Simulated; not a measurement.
Geometry relaxation of CuHO (charge +1) (part 1 of 2)

CuHO, charge +1, multiplicity 2, computed with BCCD/ANO-RCC-VDZP, UHF, sfX2C.

The geometry comes from this level: PBE0-D4/def2-TZVP.

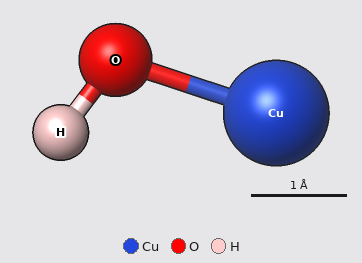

*The structure as given in the input (ball-and-stick view, seen on its broad side). Sticks mark near contacts.*

Bond lengths as drawn: Cu–O 1.78 Å and H–O 0.96 Å.

**The input**
```yaml
crystal:
  periodic: [false, false, false]
  atoms:
    - {symbol: Cu, position_ang: [-1.152790, 0.285260, -0.596950]}
    - {symbol: O, position_ang: [0.412870, 0.307820, 0.260030]}
    - {symbol: H, position_ang: [0.739920, -0.593080, 0.336920]}
basis:
  gaussian: {orbitals: ANO-RCC-VDZP.json}
hamiltonian: {pseudopotentials: {relativity: scalar}}
relax: {}
correlation: {method: bccd, electrons: outside_noble_gas}
magnetization: {spin_polarized: true, initial_magnetization: 1}
total_charge: 1
```

Hardware: 1 thread of Arm Neoverse V2, 24 GiB of memory available, shared host.

Launch command:
```bash
dft run in.yaml --threads 1 --pin off --max-ram 3480MiB --events-out events.jsonl --progress --plain --runs-dir runs
```

**Log**
```
The last accepted step is kept in runs//last_step.txt (removed where the run ends without a failure and the disk answers)
Functional definition: HF
  name "HF"
  exchange = exact_x
  correlation = 0
583 factors; integrals over basis functions are off by at most 4.3e-4 eV
mean field evaluation 1: about -47017.7819 eV, gradient 9.5e1 eV
mean field evaluation 2: about -47017.9464 eV, gradient 9.4e1 eV
mean field evaluation 4: about -47031.8206 eV, gradient 5.4e0 eV
mean field evaluation 8: about -47032.0550 eV, gradient 8.0e-1 eV
mean field evaluation 16: about -47024.6209 eV, gradient 5.0e1 eV
mean field evaluation 32: about -47030.8942 eV, gradient 1.3e-1 eV
mean field evaluation 64: about -47031.3892 eV, gradient 2.4e-6 eV
mean field evaluation 96: about -47031.3892 eV, gradient 2.9e-3 eV
mean field evaluation 128: about -47031.7742 eV, gradient 2.6e0 eV
mean field evaluation 160: about -47031.3890 eV, gradient 1.6e-1 eV
mean field evaluation 192: about -47022.6548 eV, gradient 4.9e1 eV
mean field evaluation 224: about -47031.1131 eV, gradient 3.4e0 eV
mean field evaluation 256: about -47030.6664 eV, gradient 2.8e0 eV
mean field evaluation 288: about -47029.7330 eV, gradient 9.9e-2 eV
mean field evaluation 320: about -47030.3371 eV, gradient 3.4e0 eV
mean field evaluation 352: about -47031.3892 eV, gradient 9.2e-3 eV
mean field evaluation 384: about -47031.4371 eV, gradient 1.2e0 eV
mean field evaluation 416: about -47023.7518 eV, gradient 4.7e1 eV
mean field evaluation 448: about -47029.8463 eV, gradient 6.1e-1 eV
mean field evaluation 480: about -47029.9440 eV, gradient 4.3e-2 eV
mean field evaluation 512: about -47029.7713 eV, gradient 6.9e-2 eV
mean field evaluation 544: about -47029.7704 eV, gradient 2.6e-2 eV
mean field evaluation 576: about -47029.7251 eV, gradient 2.3e0 eV
mean field evaluation 608: about -47029.9810 eV, gradient 3.2e-2 eV
mean field evaluation 640: about -47026.4641 eV, gradient 4.0e1 eV
mean field evaluation 672: about -47029.1705 eV, gradient 3.4e-1 eV
mean field evaluation 704: about -47030.1582 eV, gradient 5.6e-1 eV
mean field evaluation 736: about -47029.9181 eV, gradient 2.6e-1 eV
mean field evaluation 768: about -47029.2597 eV, gradient 1.0e-1 eV
mean field evaluation 800: about -47029.3411 eV, gradient 5.4e0 eV
mean field evaluation 832: about -47027.4636 eV, gradient 5.8e0 eV
mean field evaluation 864: about -47024.9685 eV, gradient 3.3e1 eV
mean field evaluation 896: about -47022.0924 eV, gradient 3.6e1 eV
mean field evaluation 928: about -47029.8503 eV, gradient 2.0e-4 eV
mean field -47032.05834578 eV, -1728.3962647332 hartree, gradient 4.1e-6 eV, S^2 0.759080; 26 other end points of the search recorded, 0 dependent functions left out
determinant -47032.05834578 eV, -1728.3962647332 hartree, with singles and doubles -47046.79377133 eV, -1728.9377816343 hartree
determinant -47031.48946919 eV, -1728.3753589042 hartree, with singles and doubles -47046.31889988 eV, -1728.9203304303 hartree
determinant -47031.38919021 eV, -1728.3716737197 hartree, with singles and doubles -47045.95183539 eV, -1728.9068410589 hartree
determinant -47031.08823181 eV, -1728.3606137023 hartree, with singles and doubles -47045.88156136 eV, -1728.9042585360 hartree
determinant -47030.89300051 eV, -1728.3534390844 hartree, with singles and doubles -47045.00848595 eV, -1728.8721736066 hartree
determinant -47030.08902185 eV, -1728.3238934137 hartree, with singles and doubles -47042.72632872 eV, -1728.7883058754 hartree
determinant -47030.08168068 eV, -1728.3236236309 hartree, with singles and doubles -47042.72407892 eV, -1728.7882231967 hartree
determinant -47029.98262936 eV, -1728.3199835620 hartree, with singles and doubles -47042.64290917 eV, -1728.7852402632 hartree
determinant -47029.94289390 eV, -1728.3185233107 hartree, with singles and doubles -47042.58278887 eV, -1728.7830308833 hartree
determinant -47029.94267444 eV, -1728.3185152454 hartree, with singles and doubles -47042.58304908 eV, -1728.7830404457 hartree
determinant -47029.91916382 eV, -1728.3176512461 hartree, with singles and doubles -47042.58277209 eV, -1728.7830302666 hartree
determinant -47029.85041645 eV, -1728.3151248270 hartree, with singles and doubles -47042.50373901 eV, -1728.7801258543 hartree
determinant -47029.85033139 eV, -1728.3151217012 hartree, with singles and doubles -47042.50474238 eV, -1728.7801627276 hartree
determinant -47029.77641822 eV, -1728.3124054420 hartree, with singles and doubles -47042.41901252 eV, -1728.7770122134 hartree
determinant -47029.76951695 eV, -1728.3121518251 hartree, with singles and doubles -47042.42144798 eV, -1728.7771017148 hartree
determinant -47029.27241932 eV, -1728.2938838241 hartree, with singles and doubles -47041.95721044 eV, -1728.7600412997 hartree
determinant -47029.17298041 eV, -1728.2902295116 hartree, with singles and doubles -47041.75683304 eV, -1728.7526775661 hartree
determinant -47029.09234812 eV, -1728.2872663296 hartree, with singles and doubles -47041.70701406 eV, -1728.7508467526 hartree
determinant -47032.05834578 eV, -1728.3962647332 hartree, with singles and doubles -47046.83110570 eV, -1728.9391536471 hartree
determinant -47031.48946919 eV, -1728.3753589042 hartree, with singles and doubles -47046.39518263 eV, -1728.9231337696 hartree
10 core orbitals not correlated: weight in the atoms' cores, before any rotation towards them, 1.000 or more for the frozen orbitals, at most 0.000 for the correlated occupied ones
reference -47032.05834578 eV, -1728.3962647332 hartree; 9, 8 occupied and 34, 35 virtual orbitals, 583 factors
second order -16.04492735 eV of doubles, -0.00000000 eV of singles
cycle   1  -14.58963749 eV  change    1.8e-1 eV  update   4.0e-2
cycle   2  -14.66753609 eV  change   -7.8e-2 eV  update   1.8e-2
cycle   3  -14.68513134 eV  change   -1.8e-2 eV  update   5.1e-3
cycle   4  -14.67539074 eV  change    9.7e-3 eV  update   3.5e-3
cycle   5  -14.67555241 eV  change   -1.6e-4 eV  update   2.4e-3
cycle   6  -14.67596329 eV  change   -4.1e-4 eV  update   1.8e-3
cycle   7  -14.67480726 eV  change    1.2e-3 eV  update   1.2e-3
cycle   8  -14.67298505 eV  change    1.8e-3 eV  update   7.8e-4
cycle   9  -14.67232793 eV  change    6.6e-4 eV  update   5.5e-4
cycle  10  -14.67168924 eV  change    6.4e-4 eV  update   3.4e-4
cycle  11  -14.67094510 eV  change    7.4e-4 eV  update   1.6e-4
cycle  12  -14.67098970 eV  change   -4.5e-5 eV  update   5.5e-5
cycle  13  -14.67096889 eV  change    2.1e-5 eV  update   2.1e-5
cycle  14  -14.67093685 eV  change    3.2e-5 eV  update   8.6e-6
cycle  15  -14.67094623 eV  change   -9.4e-6 eV  update   5.1e-6
cycle  16  -14.67094654 eV  change   -3.2e-7 eV  update   2.3e-6
cycle  17  -14.67094458 eV  change    2.0e-6 eV  update   1.2e-6
cycle  18  -14.67094594 eV  change   -1.4e-6 eV  update   7.3e-7
cycle  19  -14.67094637 eV  change   -4.3e-7 eV  update   4.3e-7
cycle  20  -14.67094572 eV  change    6.5e-7 eV  update   2.3e-7
the calculation of the forces begins
relax step   1: F+E_penalty+E_count = -47046.72929149 eV  Δ(F+E_penalty+E_count) = +0.000e0 eV  max|allowed force component| = 1.537e0 eV/Å  Δτ_max = 0.0000 Å  (2869 SCF iters, accepted)
these checks for a lower state are left out or cut short: starts, cluster_reference, orbital_swaps, neighbouring_geometries, increment
583 factors; integrals over basis functions are off by at most 4.4e-4 eV
mean field -47032.21008712 eV, -1728.4018411246 hartree, gradient 3.8e-6 eV, S^2 0.758994; 0 other end points of the search recorded, 0 dependent functions left out
10 core orbitals not correlated: weight in the atoms' cores, before any rotation towards them, 1.000 or more for the frozen orbitals, at most 0.000 for the correlated occupied ones
reference -47032.21008712 eV, -1728.4018411246 hartree; 9, 8 occupied and 34, 35 virtual orbitals, 583 factors
second order -15.99933367 eV of doubles, -0.00000000 eV of singles
cycle   1  -13.74700614 eV  change     2.3e0 eV  update   1.3e-1
cycle   2  -14.50385990 eV  change   -7.6e-1 eV  update   6.8e-2
cycle   3  -14.64744578 eV  change   -1.4e-1 eV  update   3.8e-2
cycle   4  -14.67321469 eV  change   -2.6e-2 eV  update   2.7e-2
cycle   5  -14.65229689 eV  change    2.1e-2 eV  update   1.7e-2
cycle   6  -14.64962809 eV  change    2.7e-3 eV  update   9.7e-3
cycle   7  -14.62999611 eV  change    2.0e-2 eV  update   5.7e-3
cycle   8  -14.62181882 eV  change    8.2e-3 eV  update   3.6e-3
cycle   9  -14.63347525 eV  change   -1.2e-2 eV  update   2.0e-3
cycle  10  -14.63045477 eV  change    3.0e-3 eV  update   1.3e-3
cycle  11  -14.62634941 eV  change    4.1e-3 eV  update   6.1e-4
cycle  12  -14.62742287 eV  change   -1.1e-3 eV  update   3.1e-4
cycle  13  -14.62888466 eV  change   -1.5e-3 eV  update   1.5e-4
cycle  14  -14.62837740 eV  change    5.1e-4 eV  update   8.8e-5
cycle  15  -14.62831024 eV  change    6.7e-5 eV  update   3.7e-5
cycle  16  -14.62838565 eV  change   -7.5e-5 eV  update   2.3e-5
cycle  17  -14.62837715 eV  change    8.5e-6 eV  update   1.3e-5
cycle  18  -14.62836759 eV  change    9.6e-6 eV  update   7.7e-6
cycle  19  -14.62837165 eV  change   -4.1e-6 eV  update   5.2e-6
cycle  20  -14.62836754 eV  change    4.1e-6 eV  update   2.7e-6
cycle  21  -14.62836169 eV  change    5.9e-6 eV  update   1.4e-6
cycle  22  -14.62836481 eV  change   -3.1e-6 eV  update   9.0e-7
cycle  23  -14.62836485 eV  change   -3.5e-8 eV  update   4.7e-7
cycle  24  -14.62836492 eV  change   -6.6e-8 eV  update   2.7e-7
the calculation of the forces begins
relax step   2: F+E_penalty+E_count = -47046.83845203 eV  Δ(F+E_penalty+E_count) = -1.092e-1 eV  max|allowed force component| = 1.148e0 eV/Å  Δτ_max = 0.0521 Å  (69 SCF iters, accepted)
these checks for a lower state are left out or cut short: starts, cluster_reference, orbital_swaps, neighbouring_geometries, increment
583 factors; integrals over basis functions are off by at most 4.8e-4 eV
mean field evaluation 960: about -47032.4856 eV, gradient 2.7e-6 eV
mean field -47032.48563468 eV, -1728.4119673108 hartree, gradient 4.0e-6 eV, S^2 0.758520; 0 other end points of the search recorded, 0 dependent functions left out
10 core orbitals not correlated: weight in the atoms' cores, before any rotation towards them, 1.000 or more for the frozen orbitals, at most 0.000 for the correlated occupied ones
reference -47032.48563468 eV, -1728.4119673108 hartree; 9, 8 occupied and 34, 35 virtual orbitals, 583 factors
second order -15.82877309 eV of doubles, -0.00000000 eV of singles
cycle   1  -13.69963984 eV  change     2.1e0 eV  update   1.2e-1
cycle   2  -14.38274213 eV  change   -6.8e-1 eV  update   5.7e-2
cycle   3  -14.50165476 eV  change   -1.2e-1 eV  update   2.9e-2
cycle   4  -14.50940964 eV  change   -7.8e-3 eV  update   1.8e-2
cycle   5  -14.49534969 eV  change    1.4e-2 eV  update   1.1e-2
cycle   6  -14.49412489 eV  change    1.2e-3 eV  update   6.1e-3
cycle   7  -14.48522000 eV  change    8.9e-3 eV  update   3.5e-3
cycle   8  -14.48190208 eV  change    3.3e-3 eV  update   1.7e-3
cycle   9  -14.48449467 eV  change   -2.6e-3 eV  update   1.1e-3
cycle  10  -14.48371607 eV  change    7.8e-4 eV  update   7.3e-4
cycle  11  -14.48198004 eV  change    1.7e-3 eV  update   3.9e-4
cycle  12  -14.48272257 eV  change   -7.4e-4 eV  update   2.2e-4
cycle  13  -14.48298508 eV  change   -2.6e-4 eV  update   1.2e-4
cycle  14  -14.48280882 eV  change    1.8e-4 eV  update   5.2e-5
cycle  15  -14.48289270 eV  change   -8.4e-5 eV  update   2.6e-5
cycle  16  -14.48293552 eV  change   -4.3e-5 eV  update   1.1e-5
cycle  17  -14.48292095 eV  change    1.5e-5 eV  update   6.2e-6
cycle  18  -14.48291533 eV  change    5.6e-6 eV  update   3.4e-6
cycle  19  -14.48292027 eV  change   -4.9e-6 eV  update   1.9e-6
cycle  20  -14.48291683 eV  change    3.4e-6 eV  update   1.3e-6
cycle  21  -14.48291844 eV  change   -1.6e-6 eV  update   8.0e-7
cycle  22  -14.48291872 eV  change   -2.9e-7 eV  update   5.5e-7
cycle  23  -14.48291788 eV  change    8.4e-7 eV  update   3.3e-7
cycle  24  -14.48291813 eV  change   -2.5e-7 eV  update   2.1e-7
the calculation of the forces begins
relax step   3: F+E_penalty+E_count = -47046.96855281 eV  Δ(F+E_penalty+E_count) = -1.301e-1 eV  max|allowed force component| = 6.227e-1 eV/Å  Δτ_max = 0.1441 Å  (64 SCF iters, accepted)
these checks for a lower state are left out or cut short: starts, cluster_reference, orbital_swaps, neighbouring_geometries, increment
583 factors; integrals over basis functions are off by at most 4.9e-4 eV
mean field -47032.55819681 eV, -1728.4146339196 hartree, gradient 3.6e-6 eV, S^2 0.758044; 0 other end points of the search recorded, 0 dependent functions left out
10 core orbitals not correlated: weight in the atoms' cores, before any rotation towards them, 1.000 or more for the frozen orbitals, at most 0.000 for the correlated occupied ones
reference -47032.55819681 eV, -1728.4146339196 hartree; 9, 8 occupied and 34, 35 virtual orbitals, 583 factors
second order -15.75988458 eV of doubles, -0.00000000 eV of singles
cycle   1  -13.65842716 eV  change     2.1e0 eV  update   1.1e-1
cycle   2  -14.32374920 eV  change   -6.7e-1 eV  update   5.4e-2
cycle   3  -14.43637683 eV  change   -1.1e-1 eV  update   2.7e-2
cycle   4  -14.44162709 eV  change   -5.3e-3 eV  update   1.6e-2
cycle   5  -14.42989776 eV  change    1.2e-2 eV  update   1.0e-2
cycle   6  -14.42888479 eV  change    1.0e-3 eV  update   5.3e-3
cycle   7  -14.42196472 eV  change    6.9e-3 eV  update   3.1e-3
cycle   8  -14.41936873 eV  change    2.6e-3 eV  update   1.3e-3
cycle   9  -14.42099893 eV  change   -1.6e-3 eV  update   8.5e-4
cycle  10  -14.42034455 eV  change    6.5e-4 eV  update   5.3e-4
cycle  11  -14.41923314 eV  change    1.1e-3 eV  update   3.0e-4
cycle  12  -14.41980104 eV  change   -5.7e-4 eV  update   1.9e-4
cycle  13  -14.41992579 eV  change   -1.2e-4 eV  update   1.0e-4
cycle  14  -14.41980150 eV  change    1.2e-4 eV  update   4.1e-5
cycle  15  -14.41989529 eV  change   -9.4e-5 eV  update   2.0e-5
cycle  16  -14.41991686 eV  change   -2.2e-5 eV  update   8.4e-6
cycle  17  -14.41990371 eV  change    1.3e-5 eV  update   4.8e-6
cycle  18  -14.41990230 eV  change    1.4e-6 eV  update   2.4e-6
cycle  19  -14.41990448 eV  change   -2.2e-6 eV  update   1.2e-6
cycle  20  -14.41990239 eV  change    2.1e-6 eV  update   8.1e-7
cycle  21  -14.41990335 eV  change   -9.5e-7 eV  update   5.2e-7
cycle  22  -14.41990345 eV  change   -9.9e-8 eV  update   3.6e-7
cycle  23  -14.41990292 eV  change    5.2e-7 eV  update   2.0e-7
cycle  24  -14.41990308 eV  change   -1.6e-7 eV  update   1.2e-7
the calculation of the forces begins
relax step   4: F+E_penalty+E_count = -47046.97809989 eV  Δ(F+E_penalty+E_count) = -9.547e-3 eV  max|allowed force component| = 2.603e-1 eV/Å  Δτ_max = 0.0532 Å  (64 SCF iters, accepted)
these checks for a lower state are left out or cut short: starts, cluster_reference, orbital_swaps, neighbouring_geometries, increment
583 factors; integrals over basis functions are off by at most 4.9e-4 eV
mean field -47032.55462994 eV, -1728.4145028399 hartree, gradient 4.1e-6 eV, S^2 0.758150; 0 other end points of the search recorded, 0 dependent functions left out
10 core orbitals not correlated: weight in the atoms' cores, before any rotation towards them, 1.000 or more for the frozen orbitals, at most 0.000 for the correlated occupied ones
reference -47032.55462994 eV, -1728.4145028399 hartree; 9, 8 occupied and 34, 35 virtual orbitals, 583 factors
second order -15.76318188 eV of doubles, -0.00000000 eV of singles
cycle   1  -13.66514968 eV  change     2.1e0 eV  update   1.1e-1
cycle   2  -14.32929754 eV  change   -6.6e-1 eV  update   5.4e-2
cycle   3  -14.44146667 eV  change   -1.1e-1 eV  update   2.6e-2
cycle   4  -14.44645968 eV  change   -5.0e-3 eV  update   1.6e-2
cycle   5  -14.43486178 eV  change    1.2e-2 eV  update   9.8e-3
cycle   6  -14.43407770 eV  change    7.8e-4 eV  update   5.2e-3
cycle   7  -14.42742410 eV  change    6.7e-3 eV  update   3.1e-3
cycle   8  -14.42481567 eV  change    2.6e-3 eV  update   1.3e-3
cycle   9  -14.42633765 eV  change   -1.5e-3 eV  update   8.4e-4
cycle  10  -14.42566529 eV  change    6.7e-4 eV  update   5.2e-4
cycle  11  -14.42461081 eV  change    1.1e-3 eV  update   2.9e-4
cycle  12  -14.42516099 eV  change   -5.5e-4 eV  update   1.9e-4
cycle  13  -14.42526519 eV  change   -1.0e-4 eV  update   1.0e-4
cycle  14  -14.42514282 eV  change    1.2e-4 eV  update   4.2e-5
cycle  15  -14.42524376 eV  change   -1.0e-4 eV  update   2.1e-5
cycle  16  -14.42526364 eV  change   -2.0e-5 eV  update   8.4e-6
cycle  17  -14.42525043 eV  change    1.3e-5 eV  update   4.8e-6
cycle  18  -14.42524955 eV  change    8.7e-7 eV  update   2.4e-6
cycle  19  -14.42525168 eV  change   -2.1e-6 eV  update   1.2e-6
cycle  20  -14.42524974 eV  change    1.9e-6 eV  update   7.8e-7
cycle  21  -14.42525077 eV  change   -1.0e-6 eV  update   5.0e-7
cycle  22  -14.42525071 eV  change    5.8e-8 eV  update   3.3e-7
cycle  23  -14.42525021 eV  change    5.1e-7 eV  update   2.0e-7
cycle  24  -14.42525050 eV  change   -2.9e-7 eV  update   1.2e-7
the calculation of the forces begins
```

Run time: the run behind this (3 atoms in its input) took 2.7 min of wall time on one thread of Arm Neoverse V2. The machine was shared, so the time is rough. The program was a development build.
